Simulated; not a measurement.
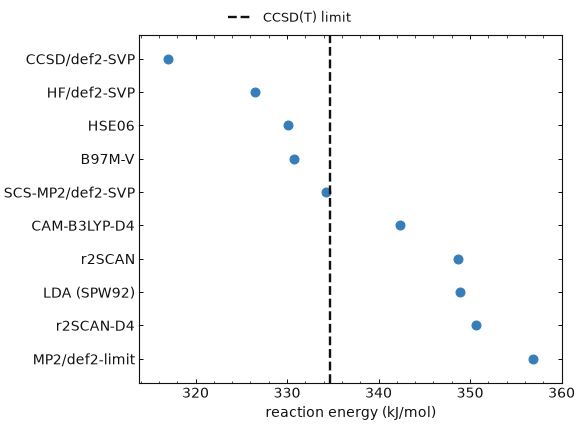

Electronic reaction energy of SiSbH₅O ([SiH3][O][SbH2]) → SbH₃O ([OH][SbH2]) + SiH₂ ([SiH2]) [singlet] (SMILES in brackets) at several levels (functionals in def2-TZVPP unless a basis is named), isolated molecules at PBE0-D4 triple-zeta geometries, minima by their frequencies, no zero-point or thermal terms. The line is frozen-core CCSD(T) at the basis limit (MP2 extrapolated from triple and quadruple zeta, plus CCSD(T) less MP2 in a smaller set). No dispersion term is added to HSE06 and r2SCAN. The distance of CCSD/def2-SVP, HF/def2-SVP and SCS-MP2/def2-SVP to the limit includes basis error. Core potentials past Kr. The limit lies 6.2 kJ/mol from CCSD(T)/def2-TZVPP, so the line itself is uncertain by a part of that.

### What range do the values span, the line included?

From 317.0 kJ/mol (CCSD/def2-SVP) to 356.9 kJ/mol (MP2/def2-limit).

### Give the values.

```csv
level,kJ/mol,less CCSD(T) limit
CCSD/def2-SVP,317.0,−17.7
HF/def2-SVP,326.5,−8.2
HSE06,330.1,−4.6
B97M-V,330.7,−4.0
SCS-MP2/def2-SVP,334.2,−0.5
CAM-B3LYP-D4,342.3,7.6
r2SCAN,348.7,14.0
LDA (SPW92),348.9,14.3
r2SCAN-D4,350.6,15.9
MP2/def2-limit,356.9,22.2
CCSD(T) limit,334.7,0.0
```

Caveats: outer-core shells are correlated without core-valence functions, which makes the correlated values less sure; spin-orbit coupling is left out, and with Sb it can shift these values.
